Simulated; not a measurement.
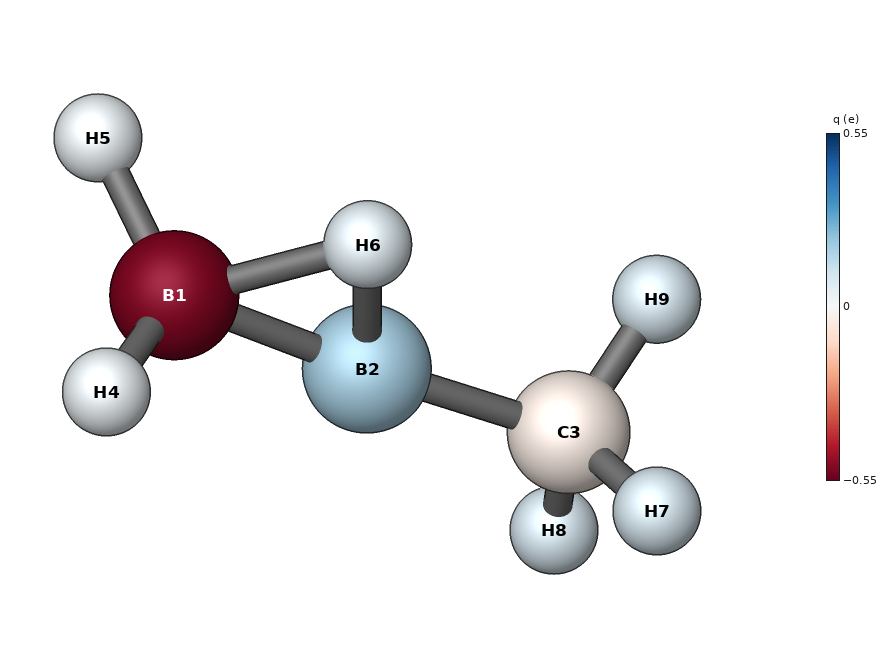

Atoms are coloured by their Mulliken charges. The computed structure is the end point of a PBE-D4/def2-SVP optimisation. No frequency run is at hand to confirm it as a minimum. Properties computed with RKS PBE-D4/def2-SVP.

Give the Mulliken charges atom by atom.

| atom | value (e) |
| --- | --- |
| B1 | −0.51 |
| B2 | 0.18 |
| C3 | −0.04 |
| H4 | 0.03 |
| H5 | 0.03 |
| H6 | 0.06 |
| H7 | 0.08 |
| H8 | 0.08 |
| H9 | 0.08 |

Mulliken values depend strongly on the basis set and can even reverse the polarity of a bond.

Run time: a run of the calculation behind this (9 atoms in its input) took 15 s on 2 threads of Intel Xeon 6975P-C. The host was shared with other jobs. The program was a development build.
